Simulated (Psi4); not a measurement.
# CH6GeSi (SMILES [CH2]1[SiH2][GeH2]1): PBE0/cc-pVDZ

Aim: the vertical singlet–triplet gap of CH6GeSi at PBE0/cc-pVDZ, from 2 runs. 

Program for the calculation: Psi4 1.11.

1 further run of the same task is left out (set aside as unsound or not needed).

### Step 1. The structure to begin with

CH6GeSi has 9 atoms, charge 0, and is taken as a singlet. SMILES: `[CH2]1[SiH2][GeH2]1`. Geometry: relaxed at PBE0-D4/def2-TZVP.

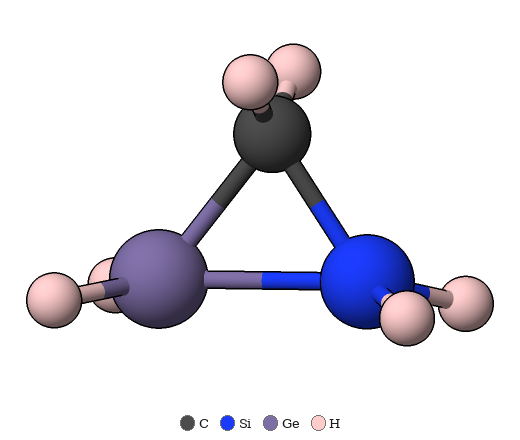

Viewed from a chosen angle; carbon dark grey, silicon blue, germanium purple, hydrogen pink.

### Step 2. The energy at PBE0/cc-pVDZ

File ch6gesi.in:

```
memory 1600 mb

molecule {
  0 1
  C     -0.726700     0.082100    -0.693700
  Si     0.887500     0.879500    -0.151400
  Ge    -0.040700    -0.948100     0.885700
  H     -1.647500     0.636600    -0.532900
  H     -0.737600    -0.453300    -1.639500
  H      0.802100     2.227300     0.458900
  H      2.050400     0.731400    -1.058000
  H      0.399400    -2.377500     0.568600
  H     -0.898400    -0.824300     2.145300
  units angstrom
  symmetry c1
}

set globals {
  basis                cc-pVDZ
  puream               true
  e_convergence        1e-09
  d_convergence        1e-08
  scf_type             pk
  dft_radial_points    99
  dft_spherical_points 590
}

result, w = energy("pbe0", return_wfn=True)
```

The run is started by

```sh
psi4 ch6gesi.in ch6gesi.out -n 1
```

ch6gesi.out:

```text
[...]
  Running in c1 symmetry.
[...]
  Nuclear repulsion =  255.336102647760811
[...]
  Multiplicity = 1
[...]
  Nalpha       = 29
  Nbeta        = 29
[...]
    Number of basis functions: 89
[...]
   @RKS iter   1: -2406.80415542638184   -2.68977e+00   1.41317e-02 ADIIS/DIIS
[...]
   @RKS iter  11: -2407.69195107830728   -6.36646e-12   4.13521e-09 DIIS
[...]
    Orbital Energies [Eh]
    ---------------------
    Doubly Occupied:
       1A   -399.134582     2A    -66.266238     3A    -49.953339
       4A    -44.435171     5A    -44.434739     6A    -44.434591
       7A    -10.228034     8A     -6.298754     9A     -5.338281
      10A     -4.453372    11A     -4.451977    12A     -4.451617
      13A     -3.672649    14A     -3.671434    15A     -3.671229
      16A     -1.245125    17A     -1.244725    18A     -1.243128
      19A     -1.241702    20A     -1.240519    21A     -0.723244
      22A     -0.552139    23A     -0.511836    24A     -0.437342
      25A     -0.397519    26A     -0.359145    27A     -0.351013
      28A     -0.283668    29A     -0.240551
[...]
  @RKS Final Energy: -2407.69195107830728
   => Energetics <=
    Nuclear Repulsion Energy =            255.3361026477608107
    One-Electron Energy =               -3859.3371916230471470
    Two-Electron Energy =                1277.2115207660647229
    DFT Exchange-Correlation Energy =     -80.9023828690860967
    Empirical Dispersion Energy =           0.0000000000000000
    VV10 Nonlocal Energy =                  0.0000000000000000
    Total Energy =                      -2407.6919510783072838
[...]
 Multipole Moments:
 ------------------------------------------------------------------------------------
     Multipole            Electronic (a.u.)      Nuclear  (a.u.)        Total (a.u.)
 ------------------------------------------------------------------------------------
 L = 1.  Multiply by 2.5417464519 to convert [e a0] to [Debye]
 Dipole X            :         -0.8807618            0.7773886           -0.1033732
 Dipole Y            :         -7.4342294            7.4661423            0.0319129
 Dipole Z            :          6.6010585           -6.7174474           -0.1163888
 Magnitude           :                                                    0.1589051
[...]
```

It took 27 s on 1 thread of Intel Xeon 6975P-C (Granite Rapids), shared host; peak memory 1.2 GiB.

### Step 3. The triplet: energy and forces at UPBE0/cc-pVDZ

File ch6gesi.xyz:

```xyz
9
CH6GeSi
C     -0.726700     0.082100    -0.693700
Si     0.887500     0.879500    -0.151400
Ge    -0.040700    -0.948100     0.885700
H     -1.647500     0.636600    -0.532900
H     -0.737600    -0.453300    -1.639500
H      0.802100     2.227300     0.458900
H      2.050400     0.731400    -1.058000
H      0.399400    -2.377500     0.568600
H     -0.898400    -0.824300     2.145300
```

File calc.py:

```python
import psi4

psi4.set_memory(1600000000)
psi4.set_num_threads(1)
psi4.set_output_file('run.log', False)

with open('ch6gesi.xyz') as f:
    atoms = ''.join(f.readlines()[2:])
m = psi4.geometry('0 3\n' + atoms + 'symmetry c1')

options = {'reference': 'uks', 'puream': True, 'e_convergence': 1e-09, 'd_convergence': 1e-08, 'scf_type': 'pk', 'dft_radial_points': 99, 'dft_spherical_points': 590, 'maxiter': 100}
psi4.set_options(options)

E, wfn = psi4.gradient("pbe0/cc-pVDZ", molecule=m, return_wfn=True)
psi4.oeprop(wfn, "MULLIKEN_CHARGES", "QUADRUPOLE", "LOWDIN_CHARGES")
print('gradient / Eh bohr^-1')
print(E.np.round(6))
print(f'energy = {wfn.energy():.10f} Eh')
for k, v in sorted(psi4.core.scalar_variables().items()):
    print(f'{k:45s} {v:18.10f}')
```

The run is started by

```sh
python calc.py
```

run.log (excerpt; [...] marks lines left out):

```text
[...]
  Running in c1 symmetry.
[...]
  Nuclear repulsion =  255.336102647760811
[...]
  Multiplicity = 3
[...]
  Nalpha       = 30
  Nbeta        = 28
[...]
    Number of basis functions: 89
[...]
   @UKS iter   1: -2406.53211657743623   -2.41773e+00   1.44905e-02 DIIS/ADIIS
[...]
   @UKS iter  16: -2407.53730249785531   -2.59206e-11   7.11061e-09 DIIS
[...]
   @S^2 Observed:                2.004629318E+00
[...]
  @UKS Final Energy: -2407.53730249785531
   => Energetics <=
    Nuclear Repulsion Energy =            255.3361026477608107
    One-Electron Energy =               -3858.3296386627184802
    Two-Electron Energy =                1276.3646154049922643
    DFT Exchange-Correlation Energy =     -80.9083818878900729
    Empirical Dispersion Energy =           0.0000000000000000
    VV10 Nonlocal Energy =                  0.0000000000000000
    Total Energy =                      -2407.5373024978553076
[...]
  -Total Gradient:
     Atom            X                  Y                   Z
    ------   -----------------  -----------------  -----------------
       1       -0.021966115921    -0.005004530790    -0.013123148325
       2       -0.034448730666    -0.083521359553     0.053917509898
       3        0.039153887229     0.077509158951    -0.044160256012
       4        0.003617825746    -0.003764960720    -0.010349506072
       5       -0.006975909757     0.008902784533     0.002487337862
       6        0.004885832729    -0.007678607854     0.000692357655
       7       -0.001897803496     0.000452416632     0.008909013506
       8        0.004436687859     0.011804775879     0.006141403020
       9        0.013198930619     0.001297541459    -0.004508146699
[...]
 Multipole Moments:
 ------------------------------------------------------------------------------------
[...]
```

Standard output:

```text
gradient / Eh bohr^-1
[[-0.021966 -0.005005 -0.013123]
 [-0.034449 -0.083521  0.053918]
 [ 0.039154  0.077509 -0.04416 ]
 [ 0.003618 -0.003765 -0.01035 ]
 [-0.006976  0.008903  0.002487]
 [ 0.004886 -0.007679  0.000692]
 [-0.001898  0.000452  0.008909]
 [ 0.004437  0.011805  0.006141]
 [ 0.013199  0.001298 -0.004508]]
energy = -2407.5373024979 Eh
CURRENT ENERGY                                  -2407.5373024979
CURRENT REFERENCE ENERGY                        -2407.5373024979
DD SOLVATION ENERGY                                 0.0000000000
DFT FUNCTIONAL TOTAL ENERGY                     -2407.5373024979
DFT TOTAL ENERGY                                -2407.5373024979
DFT VV10 ENERGY                                     0.0000000000
DFT XC ENERGY                                     -80.9083818879
GRID ELECTRONS ALPHA                               30.0000009961
GRID ELECTRONS BETA                                28.0000010368
GRID ELECTRONS TOTAL                               58.0000020329
NUCLEAR REPULSION ENERGY                          255.3361026478
ONE-ELECTRON ENERGY                             -3858.3296386627
PCM POLARIZATION ENERGY                             0.0000000000
PE ENERGY                                           0.0000000000
SCF ITERATION ENERGY                            -2407.5373024979
SCF ITERATIONS                                     16.0000000000
SCF TOTAL ENERGY                                -2407.5373024979
TWO-ELECTRON ENERGY                              1276.3646154050
XC GRID RADIAL POINTS                              99.0000000000
XC GRID SPHERICAL POINTS                          590.0000000000
XC GRID TOTAL POINTS                           495929.0000000000
```

It took 80 s on 1 thread of Intel Xeon 6975P-C (Granite Rapids), shared host; peak memory 1.2 GiB.

### Step 4. Summary of results

At PBE0/cc-pVDZ:

| quantity | value |
| --- | --- |
| singlet: total energy | -2407.69195 Eh |
| singlet: dipole moment | 0.40 D |
| singlet: HOMO energy | -6.55 eV |
| singlet: LUMO energy | -0.10 eV |
| singlet: HOMO–LUMO gap | 6.44 eV |
| triplet: total energy | -2407.53730 Eh |
| triplet: dipole moment | 0.96 D |
| triplet: HOMO energy (highest over α and β) | -2.52 eV |
| triplet: ⟨S²⟩ | 2.005 |
| triplet: largest force on an atom | 5.410 eV/Å |
| vertical energy of the triplet above the singlet | 4.208 eV |

At this shape the triplet lies 4.21 eV (406 kJ/mol) above the singlet.
